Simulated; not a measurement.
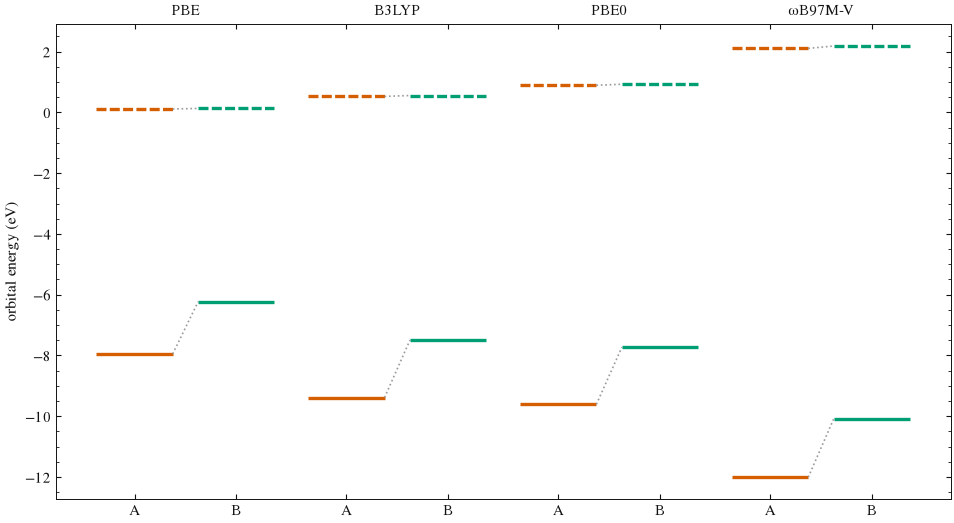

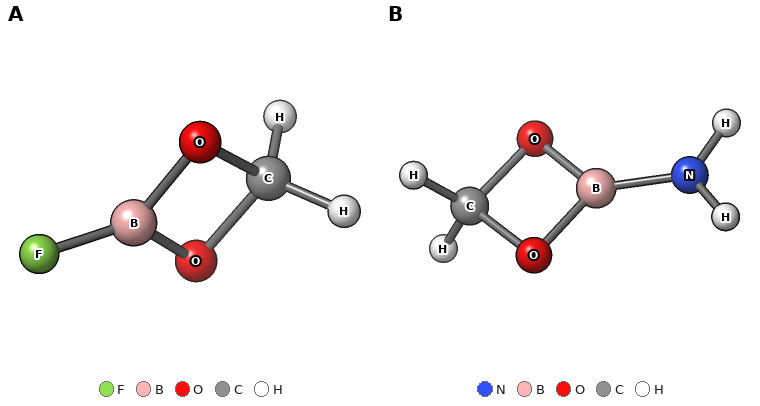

One change: A, CH₂BFO₂ (SMILES FB1OCO1), becomes B, CH₄BNO₂ (SMILES NB1OCO1). F on B is replaced by NH₂. HOMO (solid) and LUMO (dashed) computed in def2-TZVPP at PBE0-D4/def2-TZVP geometries, both minima by their frequencies, gas phase. Empty levels above zero depend strongly on the basis.

Q: What does the change do to HOMO and LUMO?

A: PBE: the HOMO rises by 1.72 eV, the LUMO rises by 0.02 eV, and the separation goes from 8.06 to 6.36 eV. B3LYP: the HOMO rises by 1.89 eV, the LUMO rises by 0.03 eV, and the separation goes from 9.91 to 8.05 eV. PBE0: the HOMO rises by 1.88 eV, the LUMO rises by 0.03 eV, and the separation goes from 10.50 to 8.65 eV. ωB97M-V: the HOMO rises by 1.92 eV, the LUMO rises by 0.08 eV, and the separation goes from 14.11 to 12.27 eV.

Q: Do the functionals agree on the effect?

A: They agree on the direction for both levels; the HOMO shift lies between 1.72 and 1.92 eV and the LUMO shift between 0.02 and 0.08 eV, while the separations themselves differ by up to 6.1 eV between functionals.
